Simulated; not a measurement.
**Frequency calculation of TiHCl3O**

System: TiHCl3O.
Method: B3LYP/6-31G*, RKS.

The geometry was optimised with B3LYP/6-31G*. Figures and captions count atoms from 1; the log counts them from 0 in places.

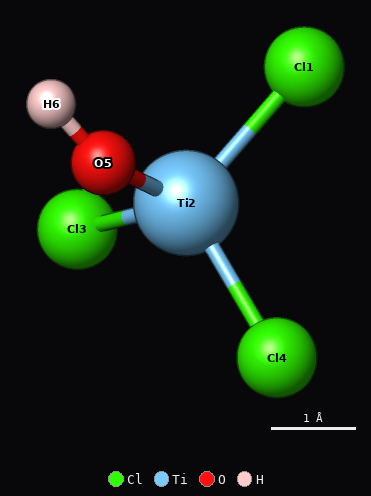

*The structure (ball-and-stick view, seen at a tilt; atoms are numbered from 1 in the order of the input). Sticks mark near contacts.*

Bond lengths as drawn: Cl–Ti 2.20 Å, H–O 0.97 Å and O–Ti 1.75 Å.

Input file:
```yaml
crystal:
  periodic: [false, false, false]
  atoms:
    - {symbol: Cl, position_ang: [-1.635672, -0.802616, 1.375120]}
    - {symbol: Ti, position_ang: [-0.082241, -0.339446, -0.109355]}
    - {symbol: Cl, position_ang: [1.778007, -1.342423, 0.494597]}
    - {symbol: Cl, position_ang: [-0.702759, -0.998420, -2.111021]}
    - {symbol: O, position_ang: [0.186648, 1.386241, -0.125513]}
    - {symbol: H, position_ang: [0.456037, 2.096653, 0.476162]}
basis:
  gaussian: {orbitals: "6-31G*"}
hamiltonian: {xc: {name: B3LYP}}
phonons: {temperatures: {t_min: 298.15, t_max: 298.15, t_step: 1}}
```

Command:
```bash
dft run run.yaml --threads 1 --pin off --max-ram 3480MiB --events-out events.jsonl --progress --plain --runs-dir runs
```

What the program printed:
```
Functional definition: B3LYP
  name "B3LYP"
  parameter a0 = 0.2
  parameter ax = 0.72
  parameter ac = 0.81
  exchange = (1 - a0 - ax)*slater_x + ax*b88_x + a0*exact_x
  correlation = (1 - ac)*vwn_rpa_c + ac*lyp_c
1148 factors; integrals over basis functions are off by at most 2.9e-4 eV
mean field evaluation 1: about -62742.8549 eV, gradient 6.6e1 eV
mean field evaluation 2: about -62398.3318 eV, gradient 4.4e2 eV
mean field evaluation 4: about -62750.6519 eV, gradient 2.5e1 eV
mean field evaluation 8: about -62752.0314 eV, gradient 2.7e-1 eV
mean field evaluation 16: about -62752.0400 eV, gradient 1.3e-4 eV
mean field -62752.04000849 eV, -2306.0949354514 hartree, gradient 3.0e-5 eV, S^2 0.000000; 0 other end points of the search recorded, 0 dependent functions left out
the calculation of the forces begins
reference -62752.04032914 eV, -2306.0949472354 hartree; 41, 41 occupied and 69, 69 virtual orbitals, 1148 factors
these checks for a lower state are left out or cut short: stability, starts, cluster_reference, orbital_swaps, neighbouring_geometries, increment
1148 factors; integrals over basis functions are off by at most 2.9e-4 eV
mean field -62752.03998281 eV, -2306.0949345079 hartree, gradient 2.3e-6 eV, S^2 0.000000; 0 other end points of the search recorded, 0 dependent functions left out
[... from here on the field's lines of each further geometry are left out, up to the last ...]
the calculation of the forces begins
reference -62752.04026887 eV, -2306.0949450205 hartree; 41, 41 occupied and 69, 69 virtual orbitals, 1148 factors
these checks for a lower state are left out or cut short: stability, starts, cluster_reference, orbital_swaps, neighbouring_geometries, increment
1148 factors; integrals over basis functions are off by at most 2.9e-4 eV
mean field -62752.03994945 eV, -2306.0949332819 hartree, gradient 1.6e-6 eV, S^2 0.000000; 0 other end points of the search recorded, 0 dependent functions left out
the calculation of the forces begins
reference -62752.04027010 eV, -2306.0949450656 hartree; 41, 41 occupied and 69, 69 virtual orbitals, 1148 factors
Total energy: -62752.04032914 eV, -2306.0949472354 hartree
Atom 0 at    -1.635672    -0.802616     1.375120 Å, force    -0.000152     0.000172     0.000258 eV/Å
Atom 1 at    -0.082241    -0.339446    -0.109355 Å, force     0.000187     0.000735    -0.000227 eV/Å
Atom 2 at     1.778007    -1.342423     0.494597 Å, force     0.000242     0.000045     0.000127 eV/Å
Atom 3 at    -0.702759    -0.998420    -2.111021 Å, force    -0.000126    -0.000148    -0.000337 eV/Å
Atom 4 at     0.186648     1.386241    -0.125513 Å, force     0.000109     0.000036     0.000453 eV/Å
Atom 5 at     0.456037     2.096653     0.476162 Å, force    -0.000260    -0.000841    -0.000275 eV/Å
Dipole moment:     0.143116     0.555701     0.211160 e Å
Vibrations: 86.77 118.82 120.99 143.17 180.93 209.54 305.17 397.42 480.48 498.64 839.84 3807.79 cm⁻¹, zero-point energy 0.445696 eV
```

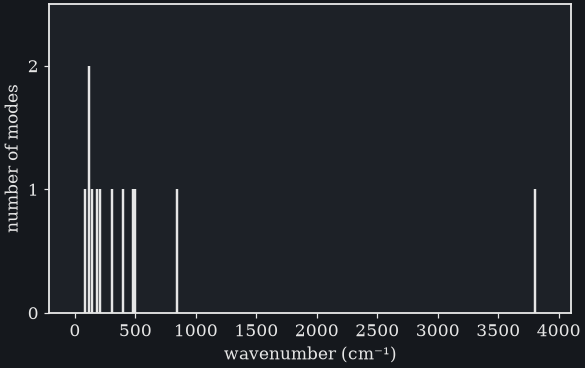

*Harmonic vibrational wavenumbers from the force constants; neighbouring modes closer than 17 cm⁻¹ are counted in one stick.*

12 modes from 87 to 3808 cm⁻¹, none imaginary.

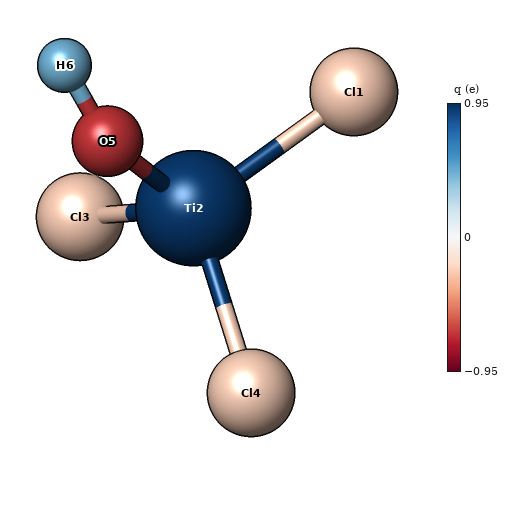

*Mulliken charges, as the colour of each atom (ball-and-stick view, seen at a tilt; atoms are numbered from 1 in the order of the input).*

By element: Cl −0.23, Ti +0.91, O −0.68 and H +0.46 e.

Results in brief:

- outcome: converged
- total energy: −2306.094947 hartree
- basis functions: 110
- largest force: 0.001 eV/Å
- zero-point energy: 0.016379 hartree
- dipole moment: 2.94 D
- wavenumbers, lowest and highest: 87 and 3808 cm⁻¹
- hardware: 1 thread of Intel Xeon (Granite Rapids), 64 GiB of memory available, shared host
- wall time: 2.1 min
- peak memory: 0.31 GiB
